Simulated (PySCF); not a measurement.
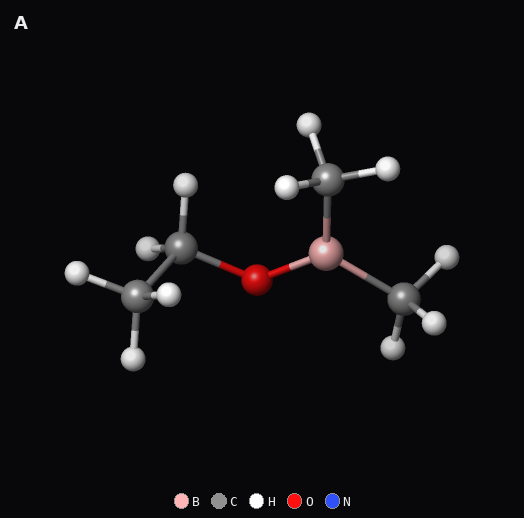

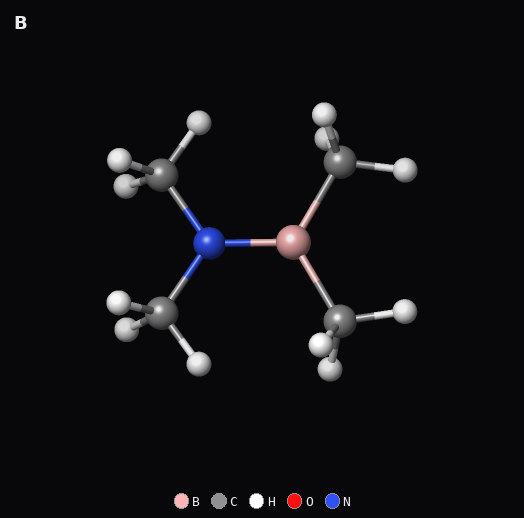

Two related species, optimised with PBE0-D3(BJ)/def2-SVP; properties computed with PySCF 2.14.0. Both: charge 0, singlet.

**What are A and B?**

A is BMe2(OEt) (CCOB(C)C), B is BMe2(NMe2) (CB(C)N(C)C).

Compare them. With B3LYP/pcSseg-1: dipole moment (D), HOMO–LUMO gap (eV), HOMO energy (Kohn–Sham orbital) (eV), shielding of B (ppm). With B3LYP/def2-SVPD: lowest vertical singlet excitation (eV), mean static polarisability (bohr³). With PBE0/pcSseg-1: Hirshfeld charge of B (e), IAO charge of B (e). With PBE0-D3(BJ)/def2-SVP: mean B–C length (Å).

| quantity | A | B |
| --- | --- | --- |
| dipole moment (D) | 1.52 | 1.41 |
| HOMO–LUMO gap (eV) | 8.26 | 7.38 |
| HOMO energy (Kohn–Sham orbital) (eV) | −7.78 | −6.68 |
| shielding of B (ppm) | 44.0 | 51.7 |
| lowest vertical singlet excitation (eV) | 6.76 | 5.97 |
| mean static polarisability (bohr³) | 69.8 | 75.2 |
| Hirshfeld charge of B (e) | 0.22 | 0.17 |
| IAO charge of B (e) | 0.41 | 0.26 |
| mean B–C length (Å) | 1.579 | 1.591 |

Each is one conformer, and no frequency run is at hand to confirm it as a minimum.

Cost: 8 timed runs behind this (inputs of 17 to 18 atoms) needed 15 to 67 s of wall time each (median 33 s), on one thread of Arm Neoverse V1. For example: B3LYP/pcSseg-1 NMR shielding (2 runs), 15 to 16 s each; TDDFT B3LYP/def2-SVPD (2 runs), 42 to 67 s each. The times give a sense of scale, and aren't a controlled comparison. The hosts were shared, so the times are rough.
